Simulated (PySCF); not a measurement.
# Be2Cl2H2 ((HBe-mu-Cl)2): SCS-MP2/jun-cc-pV(D+d)Z (density fitting with def2-universal-jkfit)

Aim: the vertical singlet–triplet gap of Be2Cl2H2 ((HBe-mu-Cl)2) at SCS-MP2/jun-cc-pV(D+d)Z (density fitting with def2-universal-jkfit), from 2 runs. 

The calculation is run with PySCF 2.14.0.

### 1 The molecule

Be2Cl2H2: 6 atoms, total charge 0, spin state singlet. Geometry: a GFN2-xTB relaxation, a rough one for these elements and not checked as a minimum.

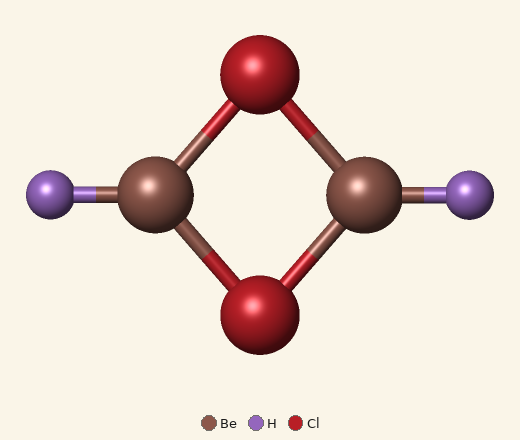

The structure, seen from a chosen angle (beryllium brown, hydrogen purple, chlorine red).

### 2 A single-point energy at SCS-MP2/jun-cc-pV(D+d)Z (density fitting with def2-universal-jkfit)

File input.xyz:

```xyz
6
Be2Cl2H2
Be     0.611790    -0.367400    -1.061810
H      1.216990    -0.737200    -2.127530
Cl    -0.222800     1.329580    -0.587390
Be    -0.611030     0.367180     1.061790
H     -1.217840     0.736630     2.127150
Cl     0.222890    -1.328790     0.587790
```

File input.py:

```python
# (HBe-mu-Cl)2
from pyscf import gto, scf, mp

system = gto.M(
    atom='input.xyz',
    basis='jun-cc-pv(d+d)z',
    verbose=3,
    spin=0,
    max_memory=1860,
    charge=0,
)

hf = scf.RHF(system)
hf = hf.density_fit(auxbasis='def2-universal-jkfit')
hf.kernel()

pt = mp.MP2(hf, frozen=10).run()
etot = hf.e_tot + 1.2 * pt.e_corr_os + pt.e_corr_ss / 3
print('E = %.10f Eh' % etot)
hf.analyze()
```

The run is started by

```console
OMP_NUM_THREADS=1 python input.py
```

The program printed:

```text
converged SCF energy = -949.596927340963
[... 13 lines left out ...]
MO #10  energy= -8.05917776587883  occ= 2
[... 9 lines left out ...]
MO #20  energy= -0.501147711176103 occ= 2
[... 9 lines left out ...]
MO #30  energy= 0.0776503081711182 occ= 0
[... 9 lines left out ...]
MO #40  energy= 0.180940454164843  occ= 0
[... 9 lines left out ...]
MO #50  energy= 0.39520129271924   occ= 0
[... 9 lines left out ...]
MO #60  energy= 0.685707621146181  occ= 0
[... 9 lines left out ...]
MO #70  energy= 1.01323468697503   occ= 0
[... 9 lines left out ...]
MO #80  energy= 1.37931387939368   occ= 0
[... 9 lines left out ...]
MO #90  energy= 2.53057880491604   occ= 0
[... 9 lines left out ...]
MO #100 energy= 5.95479802886935   occ= 0
[... 7 lines left out ...]
Dipole moment(X, Y, Z, Debye):  0.00513, -0.00338, -0.00067
```

It took 1.7 s on 1 thread of Arm Neoverse V1, shared host; peak memory 0.15 GiB.

### 3 The triplet, same level

input.xyz, as its differences from that of step 2:

```diff
@@ -1,3 +1,3 @@
 6
-Be2Cl2H2
+
 Be     0.611790    -0.367400    -1.061810
```

File calc.py:

```python
from pyscf import gto, scf, mp

mol = gto.M(
    atom='input.xyz',
    max_memory=1860,
    basis='jun-cc-pv(d+d)z',
    verbose=3,
    spin=2,
)

mf = scf.UHF(mol)
mf = mf.density_fit(auxbasis='def2-universal-jkfit')
mf.kernel()
if not mf.converged:
    mf = mf.newton().run(mf.mo_coeff, mf.mo_occ)

pt = mp.MP2(mf, frozen=10).run()
e_final = mf.e_tot + 1.2 * pt.e_corr_os + pt.e_corr_ss / 3
print('E = %.10f Eh' % e_final)
mf.analyze()
```

The run is started by

```console
OMP_NUM_THREADS=1 python calc.py
```

The program printed:

```text
WARN: HOMO 0.0174907853958714 >= LUMO -0.36521813354828

WARN: HOMO -0.0736255809631237 >= LUMO -0.375083707056698

WARN: HOMO -0.0942286310830625 >= LUMO -0.253147026599772

WARN: HOMO -0.13112018954983 >= LUMO -0.189662374691981

WARN: HOMO -0.135219874159965 >= LUMO -0.189750338023591

WARN: HOMO -0.132800011179397 >= LUMO -0.191102554560467

WARN: HOMO -0.13339236999729 >= LUMO -0.189965016782282

WARN: HOMO -0.133149151953592 >= LUMO -0.189785728821835

WARN: HOMO -0.133866841360182 >= LUMO -0.188604774292836

WARN: HOMO -0.134120109405981 >= LUMO -0.188544935172613

WARN: HOMO -0.13418784774263 >= LUMO -0.18877364792521

WARN: HOMO -0.134233260062945 >= LUMO -0.188758714440439

WARN: HOMO -0.134227222484062 >= LUMO -0.188767343521178

WARN: HOMO -0.134231008471919 >= LUMO -0.188767388908989

WARN: HOMO -0.134232274465405 >= LUMO -0.188766258367717

WARN: HOMO -0.134232462698423 >= LUMO -0.188765479348825

WARN: HOMO -0.134232556766268 >= LUMO -0.188766217325621

WARN: HOMO -0.134232442237984 >= LUMO -0.18876627886632

converged SCF energy = -949.307262805138  <S^2> = 2.0414016  2S+1 = 3.0274752
E(DFUMP2) = -949.734716953205  E_corr = -0.427454148067
E(SCS-DFUMP2) = -949.722534726629  E_corr = -0.415271921490647
E = -949.7225347266 Eh
**** MO energy ****
                             alpha | beta                alpha | beta
MO #1   energy= -104.873724237501  | -104.8734983967    occ= 1 | 1
MO #2   energy= -104.873668789863  | -104.873439187854  occ= 1 | 1
MO #3   energy= -10.6032127664258  | -10.6030139469458  occ= 1 | 1
MO #4   energy= -10.6031397889074  | -10.6029368303906  occ= 1 | 1
MO #5   energy= -8.07082876789979  | -8.06920013967327  occ= 1 | 1
MO #6   energy= -8.07076198725783  | -8.06912629042673  occ= 1 | 1
[... 92 lines of this table left out ...]
MO #99  energy= 5.9256052608104    | 5.92645069836875   occ= 0 | 0
MO #100 energy= 5.94925684648164   | 5.94959228234395   occ= 0 | 0

To work with the spin densities directly, `use mulliken_meta_spin()` only printing them here.

 ** Mulliken spin pop alpha/beta on meta-lowdin orthogonal AOs **
 ** Mulliken Spin Density (per atom)  **
spin density of  0 Be =      0.49142
spin density of  1 H =      0.45698
spin density of  2 Cl =      0.05238
spin density of  3 Be =      0.48865
spin density of  4 H =      0.45836
spin density of  5 Cl =      0.05222
 ** Mulliken pop alpha/beta on meta-lowdin orthogonal AOs **
 ** Mulliken atomic charges   ( Nelec_alpha | Nelec_beta ) **
charge of  0Be =      0.80048  (     1.84547      1.35405 )
charge of  1H =     -0.21193  (     0.83445      0.37747 )
charge of  2Cl =     -0.59029  (     8.82133      8.76896 )
charge of  3Be =      0.80307  (     1.84279      1.35414 )
charge of  4H =     -0.21101  (     0.83468      0.37632 )
charge of  5Cl =     -0.59032  (     8.82127      8.76905 )
Dipole moment(X, Y, Z, Debye): -0.01444,  0.00341,  0.01950
```

Run time: 3.3 s. Hardware: 1 thread of Arm Neoverse V1, shared host; peak memory 0.16 GiB.

### 4 What came out

At SCS-MP2/jun-cc-pV(D+d)Z (density fitting with def2-universal-jkfit), 10 core orbitals frozen:

```
                                                           quantity          value
                                              singlet: total energy  -949.97530 Eh
                      singlet: dipole moment (Hartree–Fock density)         0.01 D
                       singlet: HOMO energy (Hartree–Fock orbitals)      -11.91 eV
                       singlet: LUMO energy (Hartree–Fock orbitals)        0.50 eV
                     singlet: HOMO–LUMO gap (Hartree–Fock orbitals)       12.41 eV
              singlet: correlation energy (10 core orbitals frozen)     -378.4 mEh
                                              triplet: total energy  -949.72253 Eh
                      triplet: dipole moment (Hartree–Fock density)         0.02 D
triplet: HOMO energy (Hartree–Fock orbitals) (highest over α and β)       -3.65 eV
              triplet: correlation energy (10 core orbitals frozen)     -415.3 mEh
                                                      triplet: ⟨S²⟩          2.041
                   vertical energy of the triplet above the singlet       6.878 eV
```

What this shows: At this shape the triplet lies 6.88 eV (664 kJ/mol) above the singlet.
